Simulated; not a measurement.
# 1T-ZnBr₂ 3 layers: electron bands in an electric field

1T-ZnBr₂ 3 layers, a = 3.663 Å in the plane. An LDA calculation by the program (a plane-wave cutoff of 420 eV and 18 × 18 × 1 k-points). The field stands at right angles to the layer. Each panel has its zero at its own valence-band top.

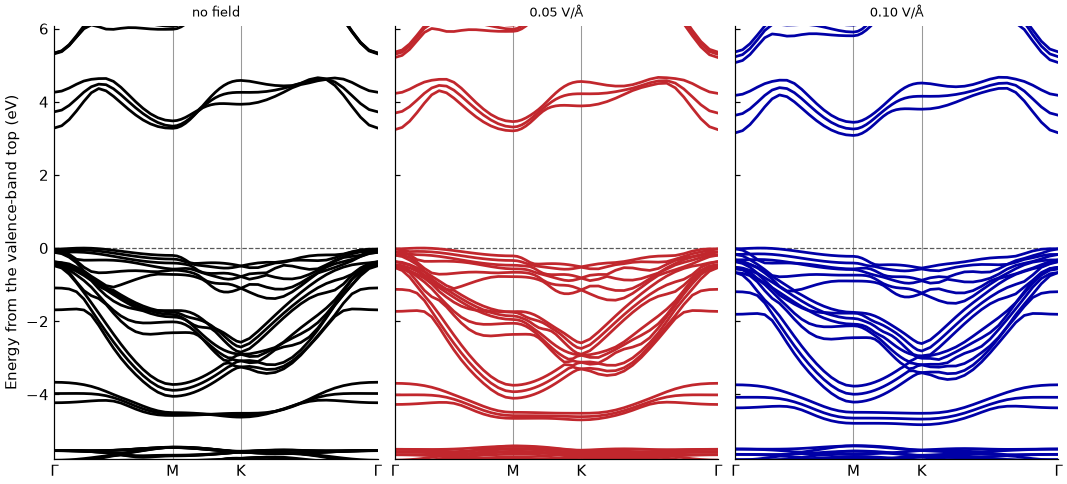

| field | gap on the path (eV) | smallest vertical gap (eV) | valence top | conduction bottom |
| --- | --- | --- | --- | --- |
| no field | 3.28 | 3.31 | between Γ and M (about 25 % of the way from Γ) | M |
| 0.05 V/Å | 3.21 | 3.26 | between Γ and M (about 25 % of the way from Γ) | M |
| 0.10 V/Å | 3.08 | 3.17 | between Γ and M (about 19 % of the way from Γ) | M |

The gap on this path is largest with no field, 3.28 eV, and smallest with 0.10 V/Å, 3.08 eV. LDA as a rule gives too small a gap, so the measured one is probably larger. The run leaves out spin–orbit coupling, which splits some of these bands by up to a few tenths of an eV.

What the underlying runs cost (LDA, ZnBr2, 9 atoms, k-mesh 18×18×1, cutoff 420 eV), all on 4 threads of Intel Xeon Platinum 8259CL at 2.50GHz (Skylake/Cascade Lake), shared host:

| run | runs | wall time |
| --- | --- | --- |
| SCF, bands and DOS | 1 | 54 s |
| SCF and bands | 2 | 31 s each |
